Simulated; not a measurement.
# Atoms in BiSb

BiSb in the hexagonal space group P6₃mc; a = 5.294 Å and c = 6.594 Å. Cell and atoms were relaxed with PBEsol.

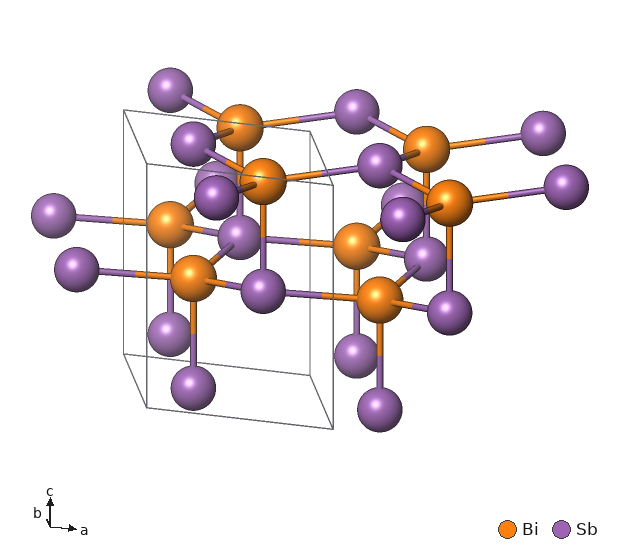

Thin lines mark the conventional cell. Atoms beyond the cell are drawn where they complete the neighbours of those inside.

Each Bi has four Sb neighbours, 2.96–3.07 Å away. Each Sb is bound to four Bi. Taken together, the bonds run through the whole crystal in three dimensions.

The conventional cell holds 2 formula units in 160.1 Å³, which makes a density of 6.86 g/cm³. This arrangement was built for the calculation; it isn't taken from a measured crystal.

Run time: 1.8 min on 4 threads of Arm Neoverse V2, shared host (cell relaxation, PBEsol, BiSb, 4 atoms, k-mesh 9×9×6, cutoff 420 eV).
